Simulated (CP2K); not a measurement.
**NEXAFS of propiolic acid from linear-response TDDFT**

Where do the core excitations of propiolic acid lie (C K and O K edges), and which settings decide that?

Program: CP2K 2026.2. Level of theory: linear-response TDDFT with core-valence separation, all-electron GAPW. Results are calculated unless marked as measured.

## (1) Starting point

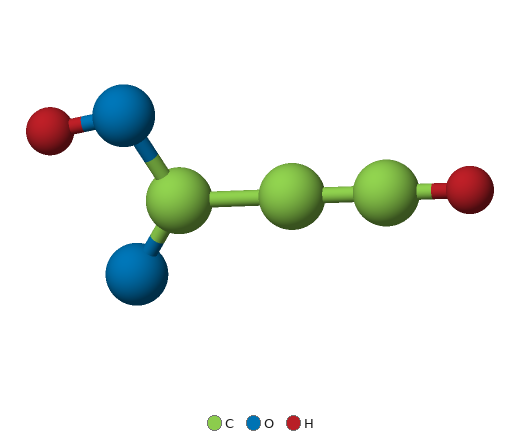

The cell as given, tilted (carbon green, oxygen blue, hydrogen red).

Bond lengths: C1–C2 1.202 Å, C2–C3 1.436 Å, C3–O4 1.345 Å, C3–O5 1.219 Å, C1–H6 1.065 Å, O4–H7 0.978 Å. Angles: C1–C2–C3 180.0°, C2–C1–H6 180.0°, C2–C3–O4 114.1°, C2–C3–O5 123.5°, O4–C3–O5 122.4°, C3–O4–H7 103.5°.

## (2) Geometry

The start structure is a rough guess, built from the bonding pattern.

The input, run.inp:

```
&GLOBAL
  PROJECT mol
  RUN_TYPE GEO_OPT
  PRINT_LEVEL LOW
  PREFERRED_DIAG_LIBRARY SCALAPACK
&END GLOBAL
&MOTION
  &GEO_OPT
    OPTIMIZER BFGS
    MAX_ITER 60
    MAX_FORCE 6.0E-4
    MAX_DR 6.0E-3
    RMS_DR 3.0E-3
  &END GEO_OPT
&END MOTION
&FORCE_EVAL
  &DFT
    BASIS_SET_FILE_NAME BASIS_MOLOPT_UZH
    POTENTIAL_FILE_NAME POTENTIAL_UZH
    CHARGE 0
    &MGRID
      CUTOFF 320
      REL_CUTOFF 40
    &END MGRID
    &SCF
      EPS_SCF 1.0E-6
      MAX_SCF 60
    &END SCF
    &XC
      &XC_FUNCTIONAL PBE
      &END XC_FUNCTIONAL
    &END XC
  &END DFT
  &SUBSYS
    &CELL
      ABC 13 13 13
      PERIODIC XYZ
    &END CELL
    &TOPOLOGY
      &CENTER_COORDINATES
      &END CENTER_COORDINATES
    &END TOPOLOGY
    &COORD
      C     1.853600    0.129800    0.505800
      C     0.730800    0.056500    0.083800
      C    -0.610900   -0.030900   -0.421600
      O    -1.549800   -0.153100    0.533800
      O    -0.887100    0.001500   -1.608300
      H     2.849100    0.194700    0.879000
      H    -2.385600   -0.198600    0.027400
    &END COORD
    &KIND C
      BASIS_SET TZV2P-MOLOPT-PBE-GTH-q4
      POTENTIAL GTH-PBE-q4
    &END KIND
    &KIND O
      BASIS_SET TZV2P-MOLOPT-PBE-GTH-q6
      POTENTIAL GTH-PBE-q6
    &END KIND
    &KIND H
      BASIS_SET TZV2P-MOLOPT-PBE-GTH-q1
      POTENTIAL GTH-PBE-q1
    &END KIND
  &END SUBSYS
&END FORCE_EVAL
```

Command:

```bash
> OMP_NUM_THREADS=2 cp2k.psmp -i run.inp -o run.out
```

Numbers of over 12 decimals in the logs are rounded to 6 here.

The program printed:

```text
 [... set-up and first SCF ...]
    17 DIIS/Diag.  0.11E-05    1.3     0.00000069       -50.2248025067 -1.04E-11
  *** SCF run converged in    17 steps ***
  Electronic density on regular grids:        -25.9999999811        0.0000000189
  Core density on regular grids:               25.9999999987       -0.0000000013
  Total charge density on r-space grids:        0.0000000175
  Total charge density g-space grids:           0.0000000175
  Overlap energy of the core charge distribution:               1.59291e-05
[...]
Total charge density on r-space grids:        0.0000001142
  Total charge density g-space grids:           0.0000001142
  Overlap energy of the core charge distribution:               1.30811e-05
  Self energy of the core charge distribution:               -125.891092
  Core Hamiltonian energy:                                     36.969751
  Hartree energy:                                              51.495361
  Exchange-correlation energy:                                -12.800511
  Total energy:                                               -50.226477
 ENERGY| Total FORCE_EVAL ( QS ) energy [hartree]            -50.226477
```

Wall time 3.8 min (2 threads of Arm Neoverse V1, shared host); peak memory 1.1 GiB; 6.4 min of CPU time.

The optimisation converged. Bond lengths (Å): C1–C2 1.212, C2–C3 1.444, C3–O4 1.369, C3–O5 1.221, C–H 1.070, O–H 0.981.

## (3) C K edge, PBEh(45%), aug-cc-pVDZ

One atom of each bonding pattern is excited: C1 (bonded to C and H), C2 (bonded to 2 C) and C3 (bonded to C and 2 O).

The input, run.inp:

```
&GLOBAL
  PROJECT mol
  RUN_TYPE ENERGY
  PRINT_LEVEL LOW
  PREFERRED_DIAG_LIBRARY SCALAPACK
&END GLOBAL
&FORCE_EVAL
  &DFT
    BASIS_SET_FILE_NAME EMSL_BASIS_SETS
    POTENTIAL_FILE_NAME POTENTIAL
    AUTO_BASIS RI_XAS MEDIUM
    CHARGE 0
    &MGRID
      CUTOFF 300
      REL_CUTOFF 50
      NGRIDS 5
    &END MGRID
    &QS
      METHOD GAPW
    &END QS
    &POISSON
      PERIODIC NONE
      PSOLVER WAVELET
    &END POISSON
    &SCF
      SCF_GUESS ATOMIC
      EPS_SCF 1.0E-07
      MAX_SCF 60
    &END SCF
    &XC
      &XC_FUNCTIONAL
        &HYB_GGA_XC_PBEH
          _BETA 0.45
        &END HYB_GGA_XC_PBEH
      &END XC_FUNCTIONAL
      &HF
        FRACTION 0.45
        &MEMORY
          MAX_MEMORY 3000
        &END MEMORY
      &END HF
    &END XC
    &XAS_TDP
      &DONOR_STATES
        DEFINE_EXCITED BY_INDEX
        ATOM_LIST 1 2 3
        STATE_TYPES 1s 1s 1s
        N_SEARCH 5
        LOCALIZE
      &END DONOR_STATES
      TAMM_DANCOFF T
      N_EXCITED 30
      GRID C 150 200
      &KERNEL
        RI_REGION 3
        &XC_FUNCTIONAL
          &HYB_GGA_XC_PBEH
            _BETA 0.45
          &END HYB_GGA_XC_PBEH
        &END XC_FUNCTIONAL
        &EXACT_EXCHANGE
          FRACTION 0.45
        &END EXACT_EXCHANGE
      &END KERNEL
    &END XAS_TDP
    &LOCALIZE
    &END LOCALIZE
  &END DFT
  &SUBSYS
    &CELL
      ABC 14 14 14
      PERIODIC NONE
    &END CELL
    &TOPOLOGY
      &CENTER_COORDINATES
      &END CENTER_COORDINATES
    &END TOPOLOGY
    &COORD
      C     1.859440    0.138834    0.519517
      C     0.715987    0.055870    0.127387
      C    -0.608657   -0.032122   -0.439807
      O    -1.568984   -0.169177    0.525876
      O    -0.848223    0.010237   -1.636823
      H     2.869796    0.213975    0.864855
      H    -2.419358   -0.217617    0.038995
    &END COORD
    &KIND C
      BASIS_SET aug-cc-pVDZ
      POTENTIAL ALL
    &END KIND
    &KIND O
      BASIS_SET aug-cc-pVDZ
      POTENTIAL ALL
    &END KIND
    &KIND H
      BASIS_SET aug-cc-pVDZ
      POTENTIAL ALL
    &END KIND
  &END SUBSYS
&END FORCE_EVAL
```

The program printed:

```text
[banner, memory and clock lines left out]
 [... set-up lines ...]
 [... banner ...]
 TOTAL NUMBERS AND MAXIMUM NUMBERS
  Total number of            - Atomic kinds:                                   3
                             - Atoms:                                          7
                             - Shell sets:                                    50
                             - Shells:                                        55
                             - Primitive Cartesian functions:                 99
                             - Cartesian basis functions:                    143
                             - Spherical basis functions:                    133
  Maximum angular momentum of the orbital basis functions:                     2
 SCF PARAMETERS         Density guess:                                    ATOMIC
                        max_scf:                                              60
                        max_scf_history:                                       0
                        max_diis:                                              4
                        eps_scf:                                        1.00E-07
                        eps_scf_history:                                0.00E+00
                        eps_diis:                                       1.00E-01
                        eps_eigval:                                     1.00E-05
                        level_shift [a.u.]:                             0.000000
                        Mixing method:                           DIRECT_P_MIXING
                        No outer SCF
 Extrapolation method: initial_guess
 Number of electrons:                                                         36
 Number of occupied orbitals:                                                 18
 Number of molecular orbitals:                                                18
 Number of orbital functions:                                                133
 Number of independent orbital functions:                                    133
 SCF WAVEFUNCTION OPTIMIZATION
  Step     Update method      Time    Convergence         Total energy    Change
     1 P_Mix/Diag. 0.40E+00    8.0     1.05223844      -266.6692312392 -2.67E+02
     2 P_Mix/Diag. 0.40E+00    2.9     0.59810175      -266.1201330534  5.49E-01
     3 P_Mix/Diag. 0.40E+00    2.9     0.34798496      -265.8761496049  2.44E-01
     4 P_Mix/Diag. 0.40E+00    2.9     0.20361867      -265.7630409367  1.13E-01
     5 P_Mix/Diag. 0.40E+00    2.9     0.12018429      -265.7076446437  5.54E-02
     6 P_Mix/Diag. 0.40E+00    2.9     0.07272120      -265.6790619960  2.86E-02
     7 DIIS/Diag.  0.35E-02    2.9     0.05605566      -265.6636564235  1.54E-02
     8 DIIS/Diag.  0.11E-02    2.9     0.00010581      -265.6432122457  2.04E-02
     9 DIIS/Diag.  0.12E-02    3.0     0.00086812      -265.6432122920 -4.62E-08
    10 DIIS/Diag.  0.59E-03    2.8     0.00109086      -265.6432138659 -1.57E-06
    11 DIIS/Diag.  0.38E-03    2.9     0.00017297      -265.6432144884 -6.22E-07
    12 DIIS/Diag.  0.78E-04    2.9     0.00004777      -265.6432145695 -8.12E-08
    13 DIIS/Diag.  0.45E-04    2.9     0.00003322      -265.6432145731 -3.53E-09
    14 DIIS/Diag.  0.15E-04    2.9     0.00000866      -265.6432145740 -9.56E-10
    15 DIIS/Diag.  0.11E-04    2.8     0.00000416      -265.6432145741 -5.70E-11
    16 DIIS/Diag.  0.26E-05    2.8     0.00000121      -265.6432145741 -5.45E-11
    17 DIIS/Diag.  0.19E-05    2.8     0.00000078      -265.6432145741 -3.98E-12
    18 DIIS/Diag.  0.11E-05    2.9     0.00000057      -265.6432145741 -1.71E-12
    19 DIIS/Diag.  0.59E-06    2.9     0.00000035      -265.6432145741 -5.68E-13
    20 DIIS/Diag.  0.47E-06    2.9     0.00000018      -265.6432145741  3.41E-13
    21 DIIS/Diag.  0.14E-06    2.8     0.00000006      -265.6432145741 -2.27E-13
  *** SCF run converged in    21 steps ***
  Electronic density on regular grids:        -26.7371379222        9.2628620778
  Core density on regular grids:               36.0000000000       -0.0000000000
  Hard and soft densities (Lebedev):         -172.4344307099     -163.1715680074
  Total Rho_soft + Rho1_hard - Rho1_soft      -36.0000006247
  Total charge density (r-space):              -0.0000006247
  Total Rho_soft + Rho0_soft (g-space):        -0.0000006875
  Overlap energy of the core charge distribution:               5.77431e-05
  Self energy of the core charge distribution:               -235.979428
  Core Hamiltonian energy:                                    -34.335341
  Hartree energy:                                              79.260214
  Exchange-correlation energy:                                 -7.828471
  Hartree-Fock Exchange energy:                               -14.663492
  GAPW| Exc from hard and soft atomic rho1:                   -11.283602
  GAPW| local Eh = 1 center integrals:                        -40.813152
  Total energy:                                              -265.643215
  !===========================================================================!
  !                              XAS TDP                                      !
  !    Starting TDDFPT driven X-rays absorption spectroscopy calculations     !
  !===========================================================================!
  # Create and initialize the XAS_TDP environment
 LOCALIZE| The spread relative to a set of orbitals is computed
 LOCALIZE| Orbitals to be localized: Those with index between          1 and        5
 LOCALIZE| Spread defined by the Berry phase operator
 LOCALIZE| Optimal unitary transformation generated by Jacobi algorithm
  XAS_TDP| Reference calculation: Restricted Closed-Shell Kohn-Sham
  XAS_TDP| Tamm-Dancoff Approximation (TDA): On
  XAS_TDP| Transition Dipole Representation: VELOCITY
  XAS_TDP| EPS_PGF_XAS: 1.0E-05 (= EPS_PGF_ORB)
  XAS_TDP| EPS_FILTER: 1.0E-10
  XAS_TDP| Radial Grid(s) Info: Kind,  na,  nr
                                   C, 150, 200
  XAS_TDP| RI Region's Radius:  3.00 Ang
  XAS_TDP| XC Kernel Functional(s) used for the kernel:
 [... set-up lines ...]
  XAS_TDP| Exact Exchange Kernel: Yes
  EXACT_EXCHANGE| Scale: 0.450
  EXACT_EXCHANGE| Potential : Coulomb
  EXACT_EXCHANGE| EPS_SCREENING: 1.0E-08
  XAS_TDP| Overlap matrix occupation:  1.00
  # Localizing core orbitals for better identification
    Spread Functional     sum_in -w_i ln(|z_in|^2)    sum_in w_i(1-|z_in|^2)
                          sum_in w_i(1-|z_in|^2)/n
    Initial Spread (Berry) :                 0.8666265829        0.8630164498
                                             0.1726032900
    Localization by iterative Jacobi rotation
    Localization  for spin   1 converged in      2 iterations
    Spread Functional     sum_in -w_i ln(|z_in|^2)    sum_in w_i(1-|z_in|^2)
                          sum_in w_i(1-|z_in|^2)/n
    Total Spread (Berry) :                   0.4023247859        0.4019978389
                                             0.0803995678
  # Diagonalize localized MOs wrt the KS matrix in the subspace of each excited
    atom for better donor state identification.
  # Assign the relevant subset of the    5  lowest energy MOs to excited atoms
                    Associated    Associated        Distance to   MO spread (Ang^2)
  Spin  MO index    atom index     atom kind    MO center (Ang)   -w_i ln(|z_ij|^2)
     1         3             3             C          4.381E-05           2.755E-02
     1         4             1             C          3.432E-05           2.757E-02
     1         5             2             C          1.043E-05           2.758E-02
  # Integrating the xc kernel on the atomic grids ...
      Excited atom, natoms in RI_REGION:
                 1                    4
                 2                    6
                 3                    6
  # Computing the RI 3-center Coulomb integrals ...
  # Computing the RI 3-center Exchange integrals for batch    1(/   2) of 2 atoms of kind: C
  # Start of calculations for donor state of type 1s for atom   2 of kind C
    The following localized MO(s) have been associated with the donor state(s)
    based on the overlap with the components of a minimal STO basis:
                                             Spin   MO index     overlap(sum)
                                                1          5          0.98781
    The next best overlap for spin 1 is 0.00000 for MO with index    1
    Mulliken population analysis retricted to the associated MO(s) yields:
                                                  Spin  MO index     charge
                                                     1         5      0.987
    Calculations done:
    First singlet XAS excitation energy (eV):                281.357880
  # Start of calculations for donor state of type 1s for atom   3 of kind C
    The following localized MO(s) have been associated with the donor state(s)
    based on the overlap with the components of a minimal STO basis:
                                             Spin   MO index     overlap(sum)
                                                1          3          0.99513
    The next best overlap for spin 1 is 0.00000 for MO with index    1
    Mulliken population analysis retricted to the associated MO(s) yields:
                                                  Spin  MO index     charge
                                                     1         3      0.995
    Calculations done:
    First singlet XAS excitation energy (eV):                283.612453
  # Computing the RI 3-center Exchange integrals for batch    2(/   2) of 1 atoms of kind: C
  # Start of calculations for donor state of type 1s for atom   1 of kind C
    The following localized MO(s) have been associated with the donor state(s)
    based on the overlap with the components of a minimal STO basis:
                                             Spin   MO index     overlap(sum)
                                                1          4          0.98535
    The next best overlap for spin 1 is 0.00000 for MO with index    1
    Mulliken population analysis retricted to the associated MO(s) yields:
                                                  Spin  MO index     charge
                                                     1         4      0.984
    Calculations done:
    First singlet XAS excitation energy (eV):                281.116876
  !===========================================================================!
  !     End of TDDFPT driven X-rays absorption spectroscopy calculations      !
  !===========================================================================!
 ENERGY| Total FORCE_EVAL ( QS ) energy [hartree]           -265.643215
```

Wall time 79 s (2 threads); peak memory 1.7 GiB; 2.1 min of CPU time.

133 basis functions. The leading line of an atom is its first one with 35 % of the strongest within 2.5 eV of its lowest line over the strength cut. The first lines with a strength over 0.0015, states within 0.01 eV together:

| atom | energy (eV) | states | strength, one atom |
| --- | --- | --- | --- |
| C1 (bonded to C and H) | 281.12 | 1 | 0.0488 |
|  | 282.39 | 1 | 0.0490 |
|  | 285.13 | 1 | 0.0081 |
|  | 285.89 | 1 | 0.0030 |
|  | 286.53 | 1 | 0.0023 |
|  | 286.68 | 1 | 0.0032 |
|  | 286.83 | 1 | 0.0078 |
| C2 (bonded to 2 C) | 281.36 | 1 | 0.0245 |
|  | 282.08 | 1 | 0.0522 |
|  | 285.42 | 1 | 0.0343 |
|  | 286.46 | 1 | 0.0044 |
|  | 287.67 | 1 | 0.0027 |
|  | 287.81 | 1 | 0.0015 |
|  | 288.10 | 1 | 0.0020 |
| C3 (bonded to C and 2 O) | 283.61 | 1 | 0.0667 |
|  | 288.21 | 1 | 0.0088 |
|  | 289.70 | 1 | 0.0064 |
|  | 289.80 | 1 | 0.0189 |
|  | 290.49 | 1 | 0.0027 |
|  | 290.87 | 1 | 0.0021 |
|  | 291.18 | 1 | 0.0104 |

On this uncorrected scale the thresholds (GW2X ionisation energy less its shift, from the run below) lie at C1 287.2, C2 287.1 and C3 290.9 eV; lines above them are discretised continuum.

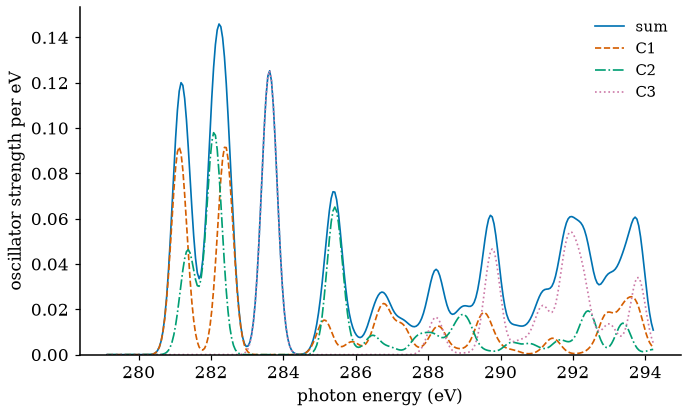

The C K spectrum of all atoms, Gaussian full width 0.5 eV.

(Part 1 of 2 ends here.)

[Banner, clock and machine lines of the logs are left out without a mark of their own.]

[Logs are printed without paths, hosts, clocks, repeated set-up lines and the standing remarks that a program may print on its own settings, such as how far it seeks lower states.]

[Hosts, paths, dates, database ids (printed as entryN), source tags and the programs' standing remarks are cut or masked in the printed files.]
